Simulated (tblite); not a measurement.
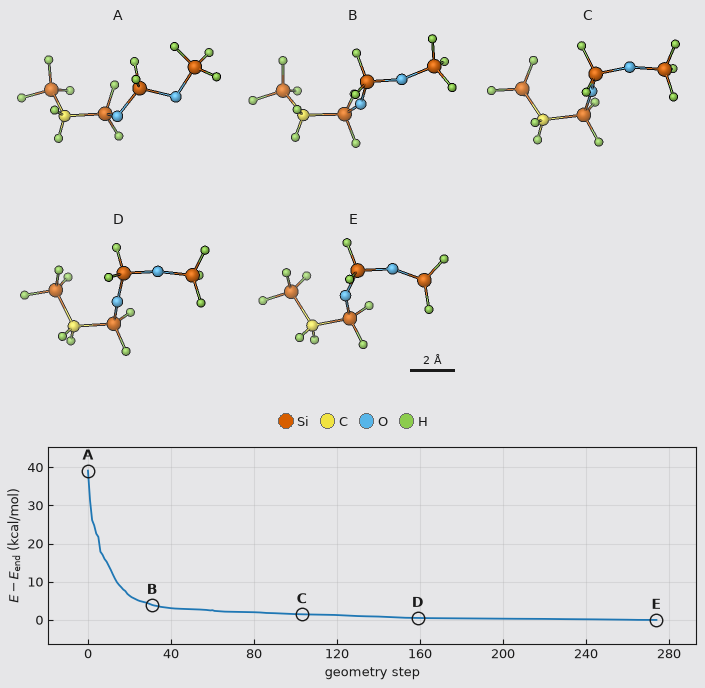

Frames of a relaxation of CH$_{12}$O$_{2}$Si$_{4}$, marked on the history of the run. The picture is a ball-and-stick view, seen at a tilt.

Computed with GFN2-xTB geometry optimisation, gas phase (tblite). 

### Describe the path.

The energy falls by 39.1 kcal/mol in 274 geometry steps. The largest move after the best rigid fit is that of an H atom, 1.96 Å. By element the largest moves are H 1.96 Å, O 1.77 Å, Si 1.31 Å, C 0.75 Å. Some distances before and after: Si–Si 2.750 → 3.148 Å, O–Si 1.729 → 1.616 Å, O–Si 1.706 → 1.613 Å, C–Si 1.846 → 1.899 Å. Among the angles between lasting bonds that change: Si–O–Si 105.4° → 153.3°, Si–O–Si 113.0° → 151.2°, H–Si–H 105.8° → 117.9°. Among other motions, groups turn about O–Si by about 170°, O–Si by about 170°, C–Si by about 90°. Cost: 2.4 s on 1 thread of Arm Neoverse V2, with other jobs on the host. From step 0 to 31: O and H atoms move most (1.13 Å), energy −35.2 kcal/mol. From step 31 to 103: an H atom moves most (0.92 Å), energy −2.45 kcal/mol. From step 103 to 159: an H atom moves most (1.21 Å), energy −0.96 kcal/mol. From step 159 to 274: an H atom moves most (0.66 Å), energy −0.50 kcal/mol.

```
step  E − E(0), kcal/mol
   0                0.00
   1               -7.80
   2              -12.96
   3              -14.34
   4              -16.51
   5              -17.36
   6              -21.25
   7              -22.01
   8              -23.16
   9              -23.86
  10              -24.93
  24              -33.96
  38              -35.91
  52              -36.34
  66              -36.95
  79              -37.08
  93              -37.45
 107              -37.69
 121              -37.86
 135              -38.17
 149              -38.49
 163              -38.64
 177              -38.70
 191              -38.77
 205              -38.81
 218              -38.84
 232              -38.92
 246              -38.98
 260              -39.06
 274              -39.12
```
